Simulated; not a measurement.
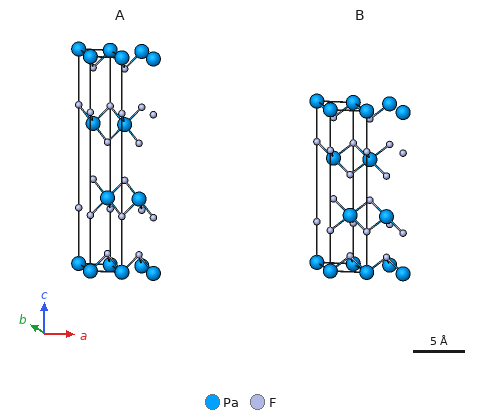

Two geometries of solid PaF₂ (built on the CdCl2 type) (coarse preliminary run), drawn at one scale. One is the start of a relaxation, the other its converged end. Style: ball-and-stick. Shown: the conventional cell (3 times the calculation's cell), repeated 2 × 1 × 1 with one cell outlined, slightly off an axis. Lengths and directions refer to the drawn axes.

Theory: DFT PBEsol, scalar-relativistic, plane waves, PAW. Set-up: plane-wave cutoff 420 eV; k-point mesh 6 × 6 × 6; occupations gaussian; smearing width 0.05 eV; collinear spin; cell relaxed at fixed volume; force threshold 0.04 eV/Å; at most 40 steps.

Q: Which of the two is the end point?

A: Structure A is the relaxed one. The largest moves relative to the cell, 0.17 Å, are those of F atoms. Pa stays in place. The drawn cell changes at constant volume: a = b 3.624 → 3.143 Å (−13.3 %), c 16.436 → 21.852 Å (+32.9 %). Near-neighbour distances that change, for instance: Pa–Pa 3.624 → 3.143 Å, F–Pa 2.483 → 2.422 Å. Bond angles that change, for instance: Pa–F–Pa 93.7° → 80.9°, F–Pa–F 86.3° → 99.1°, F–Pa–F 93.7° → 80.9°. The space group stays R-3m (No. 166). After 12 accepted moves (18 points after the start) the energy has fallen by 1.041 eV per cell of the calculation. The largest force component goes from 0.16 to 0.034 eV/Å. The pressure goes from −9.22 to 0.02 GPa. The line search rejected the trial steps at points 7, 8, 9 of the run. At 3 points the geometry stayed and the basis and grid were re-selected for the new cell (energy shift of 0.181 eV per cell of the calculation at most each time).

Cost: the PBEsol fixed-volume relaxation behind this (3 atoms in its input) took 44 s (wall time) on 4 threads (processor not recorded). The program was a development build.
